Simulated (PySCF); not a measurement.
## Pt²⁺: atomic calculation

System: Pt²⁺, configuration 1s2 2s2 2p6 3s2 3p6 3d10 4s2 4p6 4d10 4f14 5s2 5p6 5d7 6s1, multiplicity 3.
Method: unrestricted PBE0, aug-cc-pVTZ-PP with ECP60, scalar-relativistic core potential (PySCF).

## Input
```python
from pyscf import gto, scf, dft, mp, cc
mol = gto.M(atom="Pt 0 0 0", charge=2, spin=2, symmetry="D2h",
            basis="aug-cc-pVTZ-PP",
            ecp="aug-cc-pVTZ-PP")
mf = dft.UKS(mol, xc="PBE0")
mf.irrep_nelec = {'Ag': (3, 3), 'B1g': (1, 1), 'B2g': (1, 0), 'B3g': (1, 0), 'B1u': (1, 1), 'B2u': (1, 1), 'B3u': (1, 1)}
mf.kernel()
```

The script is an equivalent of what the driver set up; the driver started from orbitals of its own, so the log can be shorter than this script's would be, and it computed the properties (radii, ⟨L²⟩, response) afterwards. It held the occupations shell by shell, which the script's counts by irreducible representation don't always enforce.

## Output (extracts)
```
damping factor = 0
level_shift factor = 0
DIIS = <class 'pyscf.scf.diis.CDIIS'>
diis_start_cycle = 1
diis_space = 10
diis_damp = 0
SCF conv_tol = 1e-09
SCF conv_tol_grad = None
number electrons alpha = 9  beta = 7
XC functionals = PBE0
    C. Adamo and V. Barone.,  J. Chem. Phys. 110, 6158 (1999)
    M. Ernzerhof and G. E. Scuseria.,  J. Chem. Phys. 110, 5029 (1999)
cycle= 1 E= -118.193664582264  delta_E= -0.00757  |g|= 0.0121  |ddm|= 0.0876
cycle= 2 E= -118.193735944697  delta_E= -7.14e-05  |g|= 0.00194  |ddm|= 0.0114
cycle= 3 E= -118.193737335248  delta_E= -1.39e-06  |g|= 0.0011  |ddm|= 0.00186
cycle= 4 E= -118.193737654536  delta_E= -3.19e-07  |g|= 3.02e-05  |ddm|= 0.000507
cycle= 5 E= -118.193737655209  delta_E= -6.72e-10  |g|= 2.5e-06  |ddm|= 3.81e-05
converged SCF energy = -118.193737655209  <S^2> = 3.0024998  2S+1 = 3.6069376
```

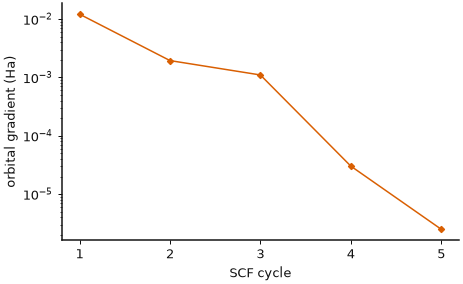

**Figure 1.** Convergence: orbital gradient against the SCF cycle. The residual falls at every step. It goes from 0.012 to 2.5×10⁻⁶ in 5 steps.

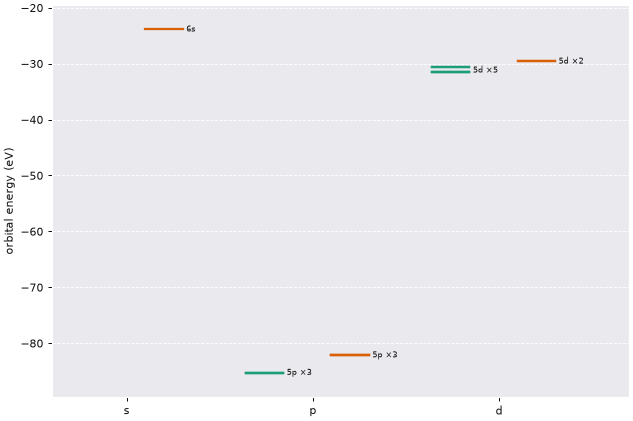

**Figure 2.** Orbital energies of the mean field, from the top down to −85.3 eV, by angular momentum, α spin at the left of each column and β at the right; ×n counts the orbitals under one label. Empty levels that the record names by l alone aren't drawn. The highest filled orbital is 6s β at −23.9 eV, the lowest empty one d β at −25.0 eV.

## Results in brief

| quantity | value |
| --- | --- |
| outcome | converged |
| total energy (valence electrons, under a core potential) | −118.193738 hartree |
| ⟨S²⟩ | 3.002 |
| ⟨L²⟩ | 12.02 |
| SCF iterations | 5 |
| hardware | 1 CPU thread, shared host |
| CPU time | 2 s (integrals apart) |

## Remarks

The driver held the occupations shell by shell, and empty d levels lie below the filled 6s. The script shown fixes the counts by irreducible representation only, so by itself it can fall to another configuration. This is not the ground configuration of the species. ⟨S²⟩ is 3.00 where a pure state of this multiplicity has 2.00, so the determinant is spin-contaminated.
